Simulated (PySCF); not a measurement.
**Run report: C5H6N2Si, excited-state calculation**

C5H6N2Si, SMILES N#C[SiH2]n1cccc1, computed with TDDFT PBE0/pcseg-1, vertical, gas phase, core orbitals frozen in the response (PySCF 2.14.0).

The run did not end well. The geometry comes from this level: GFN2-xTB.

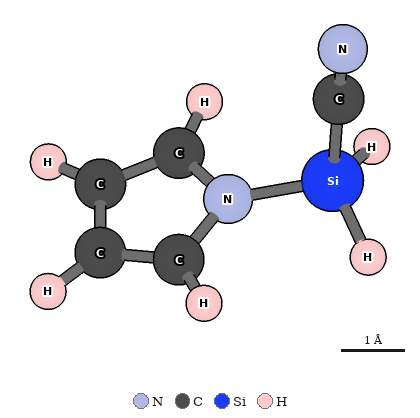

Fig. 1: The input geometry (ball-and-stick view, seen at a tilt).

**What the run reported**

- outcome: not converged
- total energy: −457.031597 hartree
- HOMO: −100.88 eV
- LUMO: −96.70 eV
- dipole moment: 208.77 D
- hardware: 1 CPU thread, shared host
- wall time: 10 s
- peak memory: 0.62 GiB

Some settings of this run were drawn to be unusual or wrong. The run did not converge. At least one of its steps failed, so the values that rest on that step are not results.

**The input**
```
{"job": {"kind": "uv", "xc": "PBE0", "basis": "pcseg-1", "nstates": 25, "ntriplets": 5, "tda": false, "scf": {"max_cycle": 8, "diis": false}}, "charge": 0, "multiplicity": 1}
N     -2.863075     2.480126     0.468338
C     -2.469520     1.423059     0.270171
Si    -1.838408    -0.312175    -0.043959
N     -0.096442    -0.267024    -0.050764
C      0.719827    -0.310246     1.053628
C      2.017024    -0.209945     0.661974
C      2.015045    -0.095557    -0.750550
C      0.716905    -0.131716    -1.149840
H     -2.270917    -1.145814     1.074356
H     -2.283506    -0.720345    -1.372504
H      0.299573    -0.413371     2.034805
H      2.880691    -0.220234     1.297262
H      2.877198    -0.002449    -1.381169
H      0.294927    -0.074781    -2.133916
```

The first line tells a small driver script what to run in PySCF; the rest is the geometry in Å.

Launched with:
```bash
OMP_NUM_THREADS=1 python <driver script> task.json out
```

**The program's output**
```
final grid: 122184 points
cycle   1  E = -592.5128099424  dE =  1.355e+00  |g| = 4.718e-01  |ddm| = 4.139e+00
cycle   2  E = -592.3713011517  dE =  1.415e-01  |g| = 9.040e-01  |ddm| = 1.334e+00
cycle   3  E = -591.7259772458  dE =  6.453e-01  |g| = 1.893e+00  |ddm| = 2.222e+00
cycle   4  E = -586.3870398849  dE =  5.339e+00  |g| = 3.955e+00  |ddm| = 7.492e+00
cycle   5  E = -554.8101007429  dE =  3.158e+01  |g| = 8.465e+00  |ddm| = 2.239e+01
cycle   6  E = -504.6350046606  dE =  5.018e+01  |g| = 1.332e+01  |ddm| = 2.829e+01
cycle   7  E = -376.6739363087  dE =  1.280e+02  |g| = 1.379e+01  |ddm| = 8.202e+01
cycle   8  E = -457.0315968790  dE = -8.036e+01  |g| = 1.349e+01  |ddm| = 9.903e+01
SCF not converged, last energy = -457.0315968790
```

Hardware: one thread of Arm Neoverse N1. The machine was shared with other jobs.
